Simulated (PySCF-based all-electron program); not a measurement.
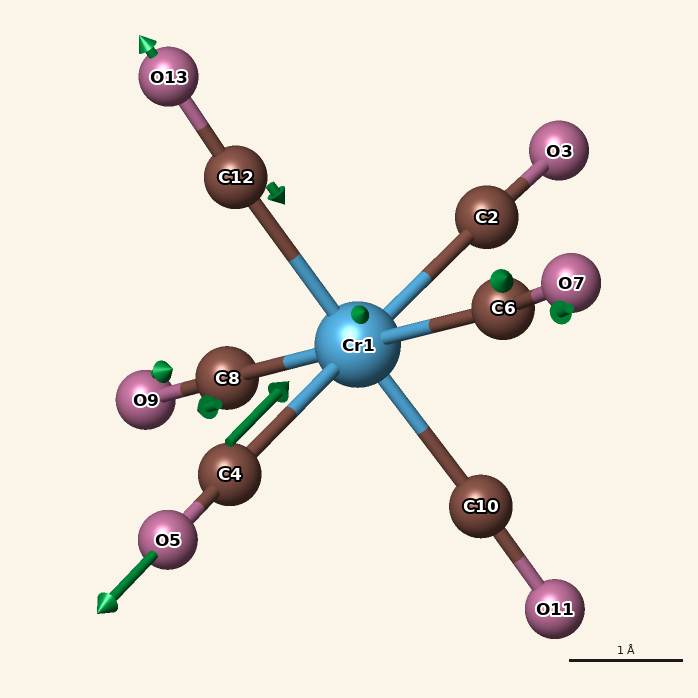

Arrows show the forces on the atoms, 0.06 Å of arrow for 1 eV/Å; forces under a tenth of the largest aren't drawn. Charge 0, singlet. Level of theory: PBE, all-electron, scalar-relativistic (Koelling-Harmon), large uncontracted Gaussian sets (PySCF-based all-electron program).

Along which bond is the force strongest?

C4–O5, now 1.043 Å: the forces push its atoms apart, so a first step downhill lengthens it.

List the force components in the frame of the picture (x right, y up, z towards the viewer), in eV/Å.

```csv
atom,Fx,Fy,Fz
Cr1,1.08,0.81,2.97
C2,−0.79,−0.48,−1.03
O3,0.36,0.34,0.24
C4,8.89,9.10,−10.47
O5,−8.35,−8.74,10.06
C6,1.52,1.14,5.73
O7,−2.54,−1.15,−5.52
C8,−3.11,−0.93,−4.77
O9,2.62,0.73,3.65
C10,0.04,−0.96,−0.93
O11,0.18,0.00,0.17
C12,2.23,−2.90,−1.25
O13,−2.15,3.05,1.16
```
